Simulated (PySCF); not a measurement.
CH₄FOSi (charge +1): geometry relaxation (part 1 of 4)

- system: CH₄FOSi, charge +1
- method: HF/6-31G*, RHF (PySCF 2.14.0)

The atoms were displaced at random from an optimised geometry. The geometry is that of the parent species in another charge or spin state. Figures and captions count atoms from 1; the log counts them from 0 in places.

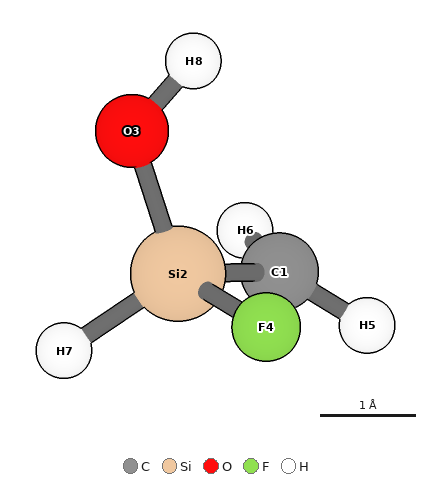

Figure 1. The starting structure (ball-and-stick view, seen at a tilt; atoms are numbered from 1 in the order of the input). Bond lengths as drawn: C–H 1.08 to 1.13 Å, C–Si 1.82 Å, F–Si 1.59 Å, H–O 0.98 Å, H–Si 1.45 Å and O–Si 1.62 Å.

Input file (run.py)
```python
import numpy
from pyscf import gto, scf, symm
from pyscf.hessian import thermo
from pyscf.geomopt.geometric_solver import kernel as optimise

molecule = gto.M(
    atom='''
C     -2.044708     0.993798     0.439889
Si     0.687443    -0.580254    -0.936654
O      2.535476    -1.655755     1.260950
F      2.105476     1.568323    -2.473718
H     -2.781237     2.789984    -0.217776
H     -3.350670    -0.032467     1.789835
H      0.230010    -2.679146    -2.636053
H      2.873591    -0.605122     2.751007
''',
    verbose=3,
    unit='bohr',
    charge=1,
    basis='6-31g*',
    max_memory=1860,
)

myscf = scf.RHF(molecule)
myscf.conv_tol = 1e-10
myscf = myscf.newton()
converged, mol_eq = optimise(myscf, maxsteps=80)
print('converged:', converged)
print(mol_eq.tostring())

myscf.reset(mol_eq)
molecule = mol_eq
myscf.kernel()
e_tot = myscf.e_tot
print('E = %.10f Eh' % e_tot)
hess = myscf.Hessian().kernel()
modes = thermo.harmonic_analysis(molecule, hess)
print('frequencies (1/cm)', numpy.round(modes['freq_wavenumber'], 1))
symm.geom.TOLERANCE = 1e-3  # for the symmetry number
th = thermo.thermo(myscf, modes['freq_au'], 298.15, 101325)
thermo.dump_thermo(molecule, th)
```

Run on 1 thread of Arm Neoverse V2, 24 GiB of memory available, shared host.

Launch command:
```bash
OMP_NUM_THREADS=1 python run.py
```

What the program printed
```
#|     Arguments passed to driver run_optimizer():      |#
customengine              <pyscf.geomopt.geometric_solver.PySCFEngine object>
maxiter                   80
----------------------------------------------------------
Custom engine selected.
Bonds will be generated from interatomic distances less than 1.20 times sum of covalent radii
24 internal coordinates being used (instead of 24 Cartesians)
Internal coordinate system (atoms numbered from 1):
Distance 1-2
Distance 1-5
Distance 1-6
Distance 2-3
Distance 2-4
Distance 2-7
Distance 3-8
Angle 2-1-6
Angle 5-1-6
Angle 1-2-3
Angle 1-2-4
Angle 1-2-7
Angle 3-2-4
Angle 3-2-7
Angle 4-2-7
Angle 2-3-8
Out-of-Plane 1-2-5-6
Dihedral 5-1-2-3
Dihedral 5-1-2-4
Dihedral 5-1-2-7
Dihedral 6-1-2-3
Dihedral 6-1-2-4
Dihedral 6-1-2-7
Dihedral 1-2-3-8
Dihedral 4-2-3-8
Dihedral 7-2-3-8
Translation-X 1-8
Translation-Y 1-8
Translation-Z 1-8
Rotation-A 1-8
Rotation-B 1-8
Rotation-C 1-8
<class 'geometric.internal.Distance'> : 7
<class 'geometric.internal.Angle'> : 9
<class 'geometric.internal.OutOfPlane'> : 1
<class 'geometric.internal.Dihedral'> : 9
<class 'geometric.internal.TranslationX'> : 1
<class 'geometric.internal.TranslationY'> : 1
<class 'geometric.internal.TranslationZ'> : 1
<class 'geometric.internal.RotationA'> : 1
<class 'geometric.internal.RotationB'> : 1
<class 'geometric.internal.RotationC'> : 1
> ===== Optimization Info: ====
> Job type: Energy minimization
> Maximum number of optimization cycles: 80
> Initial / maximum trust radius (Angstrom): 0.100 / 0.300
> Convergence Criteria:
> Will converge when all 5 criteria are reached:
>  |Delta-E| < 1.00e-06
>  RMS-Grad  < 3.00e-04
>  Max-Grad  < 4.50e-04
>  RMS-Disp  < 1.20e-03
>  Max-Disp  < 1.80e-03
> === End Optimization Info ===

Geometry optimization cycle 1
Cartesian coordinates (Angstrom)
 Atom        New coordinates             dX        dY        dZ
   C  -1.082013   0.525895   0.232779    0.000000  0.000000  0.000000
  Si   0.363779  -0.307057  -0.495656    0.000000  0.000000  0.000000
   O   1.341716  -0.876188   0.667266    0.000000  0.000000  0.000000
   F   1.114170   0.829921  -1.309035    0.000000  0.000000  0.000000
   H  -1.471767   1.476396  -0.115242    0.000000  0.000000  0.000000
   H  -1.773098  -0.017181   0.947140    0.000000  0.000000  0.000000
   H   0.121716  -1.417743  -1.394939    0.000000  0.000000  0.000000
   H   1.520639  -0.320217   1.455770    0.000000  0.000000 -0.000000
converged SCF energy = -503.136491087703
--------------- SecondOrderRHF_Scanner gradients ---------------
         x                y                z
0 C     0.0814563076     0.0010643340    -0.0270256292
1 Si    -0.1058731129     0.0321310694     0.0336826761
2 O     0.0189493562    -0.0313585082    -0.0297939795
3 F     0.0159357201    -0.0003506922    -0.0077011606
4 H    -0.0044354644    -0.0023025198    -0.0058279683
5 H    -0.0219479510    -0.0192636607     0.0150272399
6 H     0.0199501435    -0.0018972783    -0.0010472429
7 H    -0.0040349990     0.0219772557     0.0226860646
----------------------------------------------
cycle 1: E = -503.136491088  dE = -503.136  norm(grad) = 0.160749
Step    0 : Gradient = 5.683e-02/1.157e-01 (rms/max) Energy = -503.1364910877
Hessian Eigenvalues: 2.30000e-02 2.30000e-02 2.66401e-02 ... 4.70939e-01 5.11424e-01 5.38928e-01

Geometry optimization cycle 2
Cartesian coordinates (Angstrom)
 Atom        New coordinates             dX        dY        dZ
   C  -1.144708   0.491804   0.179054   -0.062695 -0.034091 -0.053725
  Si   0.474765  -0.336277  -0.525048    0.110986 -0.029220 -0.029392
   O   1.344215  -0.861442   0.729855    0.002498  0.014746  0.062589
   F   1.116108   0.867107  -1.314387    0.001938  0.037187 -0.005352
   H  -1.503167   1.476326  -0.092430   -0.031400 -0.000070  0.022812
   H  -1.760900   0.007140   0.917246    0.012198  0.024321 -0.029893
   H   0.017596  -1.407665  -1.393281   -0.104120  0.010078  0.001658
   H   1.591234  -0.343167   1.487074    0.070595 -0.022950  0.031303
converged SCF energy = -503.16029172822
--------------- SecondOrderRHF_Scanner gradients ---------------
         x                y                z
0 C     0.0056769983    -0.0065490976    -0.0069869638
1 Si    -0.0263288274     0.0079316018     0.0042857874
2 O     0.0174823026    -0.0088017070     0.0082682831
3 F     0.0048369351     0.0041998162    -0.0053069469
4 H    -0.0005268621     0.0007361000     0.0027415327
5 H     0.0032871770     0.0030339978    -0.0010968223
6 H     0.0013513975    -0.0021056706    -0.0024310225
7 H    -0.0057791210     0.0015549595     0.0005261524
----------------------------------------------
cycle 2: E = -503.160291728  dE = -0.0238006  norm(grad) = 0.0386898
Step    1 : Displace = 7.758e-02/1.185e-01 (rms/max) Trust = 1.000e-01 (=) Grad = 1.368e-02/2.783e-02 (rms/max) E (change) = -503.1602917282 (-2.380e-02) Quality = 1.106
Hessian Eigenvalues: 2.20101e-02 2.30002e-02 2.82772e-02 ... 4.71999e-01 5.17494e-01 5.38225e-01

Geometry optimization cycle 3
Cartesian coordinates (Angstrom)
 Atom        New coordinates             dX        dY        dZ
   C  -1.156454   0.487012   0.193835   -0.011746 -0.004792  0.014781
  Si   0.499331  -0.337363  -0.525381    0.024566 -0.001085 -0.000333
   O   1.326064  -0.852873   0.736078   -0.018151  0.008569  0.006223
   F   1.116348   0.880329  -1.292734    0.000240  0.013222  0.021653
   H  -1.489303   1.464659  -0.128777    0.013864 -0.011668 -0.036347
   H  -1.808331  -0.000956   0.904606   -0.047430 -0.008096 -0.012640
   H  -0.013386  -1.391132  -1.370670   -0.030982  0.016534  0.022611
   H   1.660872  -0.355850   1.471126    0.069639 -0.012683 -0.015948
converged SCF energy = -503.162575534614
--------------- SecondOrderRHF_Scanner gradients ---------------
         x                y                z
0 C    -0.0005179424    -0.0011644056     0.0020141026
1 Si    -0.0036245424     0.0014769248    -0.0033795660
2 O     0.0069137947    -0.0011392122     0.0016271893
3 F     0.0006691544     0.0003982656    -0.0004092930
4 H     0.0019391163     0.0001011665    -0.0013987632
5 H     0.0005161160    -0.0003555255     0.0000071092
6 H    -0.0009053553     0.0006607302     0.0012939318
7 H    -0.0049903413     0.0000220561     0.0002452894
----------------------------------------------
cycle 3: E = -503.162575535  dE = -0.00228381  norm(grad) = 0.0109067
Step    2 : Displace = 4.062e-02/7.203e-02 (rms/max) Trust = 1.414e-01 (+) Grad = 3.856e-03/7.193e-03 (rms/max) E (change) = -503.1625755346 (-2.284e-03) Quality = 1.189
Hessian Eigenvalues: 1.41845e-02 2.30013e-02 2.85134e-02 ... 4.69022e-01 5.16262e-01 5.38340e-01

Geometry optimization cycle 4
Cartesian coordinates (Angstrom)
 Atom        New coordinates             dX        dY        dZ
   C  -1.173987   0.504807   0.180349   -0.017534  0.017795 -0.013486
  Si   0.508119  -0.337946  -0.510107    0.008787 -0.000583  0.015274
   O   1.311800  -0.851661   0.752504   -0.014264  0.001212  0.016426
   F   1.128717   0.873045  -1.275840    0.012369 -0.007284  0.016894
   H  -1.540649   1.474283  -0.129855   -0.051346  0.009624 -0.001078
   H  -1.834497   0.002210   0.874275   -0.026166  0.003166 -0.030331
   H  -0.017609  -1.386842  -1.353958   -0.004223  0.004289  0.016712
   H   1.753249  -0.384068   1.450715    0.092377 -0.028218 -0.020411
converged SCF energy = -503.163511540666
--------------- SecondOrderRHF_Scanner gradients ---------------
         x                y                z
0 C    -0.0003947557     0.0022965629     0.0005166085
1 Si     0.0057987393    -0.0021063428    -0.0004097144
2 O     0.0023814874     0.0013275476    -0.0046238833
3 F    -0.0018988199    -0.0021865420     0.0016226326
4 H    -0.0009711801    -0.0003292845     0.0003573252
5 H    -0.0005496530     0.0001814481    -0.0001977543
6 H    -0.0012004464     0.0008531027     0.0009565416
7 H    -0.0031653717    -0.0000364920     0.0017782442
----------------------------------------------
cycle 4: E = -503.163511541  dE = -0.000936006  norm(grad) = 0.0100787
Step    3 : Displace = 4.540e-02/9.833e-02 (rms/max) Trust = 2.000e-01 (+) Grad = 3.563e-03/6.183e-03 (rms/max) E (change) = -503.1635115407 (-9.360e-04) Quality = 1.284
Hessian Eigenvalues: 6.54328e-03 2.30012e-02 2.87705e-02 ... 4.84390e-01 5.16433e-01 5.58990e-01

Geometry optimization cycle 5
Cartesian coordinates (Angstrom)
 Atom        New coordinates             dX        dY        dZ
   C  -1.200042   0.509584   0.174150   -0.026055  0.004777 -0.006199
  Si   0.503153  -0.328840  -0.491863   -0.004966  0.009106  0.018244
   O   1.290200  -0.843118   0.775986   -0.021599  0.008543  0.023482
   F   1.137291   0.875306  -1.258755    0.008574  0.002260  0.017084
   H  -1.560011   1.477927  -0.147441   -0.019361  0.003645 -0.017586
   H  -1.870755   0.005522   0.857449   -0.036258  0.003313 -0.016826
   H  -0.012646  -1.383819  -1.338001    0.004964  0.003024  0.015956
   H   1.847950  -0.418736   1.416558    0.094701 -0.034668 -0.034157
converged SCF energy = -503.16422431556
--------------- SecondOrderRHF_Scanner gradients ---------------
         x                y                z
0 C    -0.0034363780     0.0026000437     0.0009977275
1 Si     0.0074880667    -0.0015949480     0.0019456251
2 O     0.0007477562     0.0018397797    -0.0067304217
3 F    -0.0011610441    -0.0019347822     0.0007584066
4 H    -0.0004374642    -0.0001341659     0.0000458139
5 H    -0.0006232946    -0.0000481661     0.0000135942
6 H    -0.0009623012    -0.0001572871     0.0005703305
7 H    -0.0016153407    -0.0005704739     0.0023989239
----------------------------------------------
cycle 5: E = -503.164224316  dE = -0.000712775  norm(grad) = 0.0121426
Step    4 : Displace = 4.551e-02/1.057e-01 (rms/max) Trust = 2.828e-01 (+) Grad = 4.293e-03/7.899e-03 (rms/max) E (change) = -503.1642243156 (-7.128e-04) Quality = 1.470
Hessian Eigenvalues: 3.06874e-03 2.30032e-02 2.85537e-02 ... 4.79788e-01 5.19181e-01 5.44958e-01

Geometry optimization cycle 6
Cartesian coordinates (Angstrom)
 Atom        New coordinates             dX        dY        dZ
   C  -1.219632   0.513146   0.163378   -0.019590  0.003563 -0.010772
  Si   0.489846  -0.320603  -0.472171   -0.013308  0.008236  0.019691
   O   1.249855  -0.817484   0.819981   -0.040345  0.025634  0.043995
   F   1.143882   0.878519  -1.235526    0.006590  0.003214  0.023229
   H  -1.577832   1.480416  -0.163310   -0.017821  0.002489 -0.015869
   H  -1.894580   0.006906   0.839893   -0.023826  0.001384 -0.017555
   H  -0.002177  -1.383269  -1.324103    0.010468  0.000550  0.013898
   H   1.945782  -0.463805   1.359941    0.097832 -0.045069 -0.056617
converged SCF energy = -503.165031969236
--------------- SecondOrderRHF_Scanner gradients ---------------
         x                y                z
0 C    -0.0034744341     0.0024114246     0.0003799246
1 Si     0.0038672616    -0.0016580925     0.0030895187
2 O     0.0016405220     0.0016809945    -0.0058990514
3 F    -0.0001835659    -0.0003468894    -0.0001630671
4 H    -0.0004677722    -0.0000893786     0.0000363050
5 H    -0.0002351089    -0.0000169129    -0.0002603716
6 H    -0.0002494520    -0.0006534835     0.0006367109
7 H    -0.0008974504    -0.0013276622     0.0021800308
----------------------------------------------
cycle 6: E = -503.165031969  dE = -0.000807654  norm(grad) = 0.0097131
Step    5 : Displace = 5.305e-02/1.205e-01 (rms/max) Trust = 3.000e-01 (+) Grad = 3.434e-03/6.349e-03 (rms/max) E (change) = -503.1650319692 (-8.077e-04) Quality = 1.482
Hessian Eigenvalues: 1.72943e-03 2.29980e-02 2.83813e-02 ... 4.72235e-01 5.18090e-01 5.49407e-01

Geometry optimization cycle 7
Cartesian coordinates (Angstrom)
 Atom        New coordinates             dX        dY        dZ
   C  -1.229166   0.509909   0.153418   -0.009533 -0.003238 -0.009961
  Si   0.474263  -0.310442  -0.457884   -0.015583  0.010161  0.014287
   O   1.190805  -0.756843   0.881110   -0.059049  0.060641  0.061129
   F   1.149032   0.880657  -1.220748    0.005150  0.002137  0.014779
   H  -1.583472   1.477355  -0.176548   -0.005639 -0.003061 -0.013238
   H  -1.899717   0.006364   0.836074   -0.005136 -0.000543 -0.003819
   H   0.016181  -1.385228  -1.316171    0.018358 -0.001959  0.007932
   H   2.017215  -0.527945   1.288832    0.071433 -0.064140 -0.071109
converged SCF energy = -503.165944751198
--------------- SecondOrderRHF_Scanner gradients ---------------
         x                y                z
0 C    -0.0015134805     0.0011653872    -0.0011103363
1 Si    -0.0008603636    -0.0004608691     0.0042769549
2 O     0.0025941284     0.0003157345    -0.0051661107
3 F     0.0006935188     0.0012787031    -0.0005991913
4 H    -0.0000984803    -0.0000144920    -0.0000600469
5 H     0.0000569637    -0.0001440585    -0.0000728562
6 H    -0.0000978058    -0.0011836672     0.0007496123
7 H    -0.0007744808    -0.0009567380     0.0019819741
----------------------------------------------
cycle 7: E = -503.165944751  dE = -0.000912782  norm(grad) = 0.0082206
Step    6 : Displace = 5.788e-02/1.173e-01 (rms/max) Trust = 3.000e-01 (=) Grad = 2.906e-03/5.789e-03 (rms/max) E (change) = -503.1659447512 (-9.128e-04) Quality = 1.593
Hessian Eigenvalues: 7.12201e-04 2.30059e-02 2.82610e-02 ... 4.71244e-01 5.17666e-01 5.58386e-01

Geometry optimization cycle 8
Cartesian coordinates (Angstrom)
 Atom        New coordinates             dX        dY        dZ
   C  -1.217615   0.506814   0.148494    0.011551 -0.003095 -0.004924
  Si   0.468567  -0.275065  -0.460923   -0.005696  0.035377 -0.003038
   O   1.109990  -0.527979   0.973024   -0.080815  0.228864  0.091914
   F   1.140731   0.878956  -1.283309   -0.008301 -0.001700 -0.062562
   H  -1.598785   1.458278  -0.196863   -0.015313 -0.019078 -0.020315
   H  -1.843291   0.017534   0.881451    0.056426  0.011170  0.045376
   H   0.078273  -1.399093  -1.291438    0.062092 -0.013865  0.024734
   H   1.997271  -0.765618   1.217647   -0.019943 -0.237674 -0.071185
converged SCF energy = -503.167385729814
--------------- SecondOrderRHF_Scanner gradients ---------------
         x                y                z
0 C     0.0032753215    -0.0029026324    -0.0019544477
1 Si    -0.0058858634    -0.0003671499     0.0041727593
2 O     0.0015107266     0.0005018892    -0.0024777565
3 F     0.0020983502     0.0027353329    -0.0006016902
4 H     0.0003230071    -0.0000225285    -0.0003465679
5 H     0.0003167789     0.0002461154     0.0002262771
6 H    -0.0010218927    -0.0002414572     0.0001221347
7 H    -0.0006164282     0.0000504304     0.0008592913
```

Timing: the PySCF run behind this (8 atoms in its input) took 1.9 min of wall time on one thread of Arm Neoverse V2. The machine was shared with other jobs.
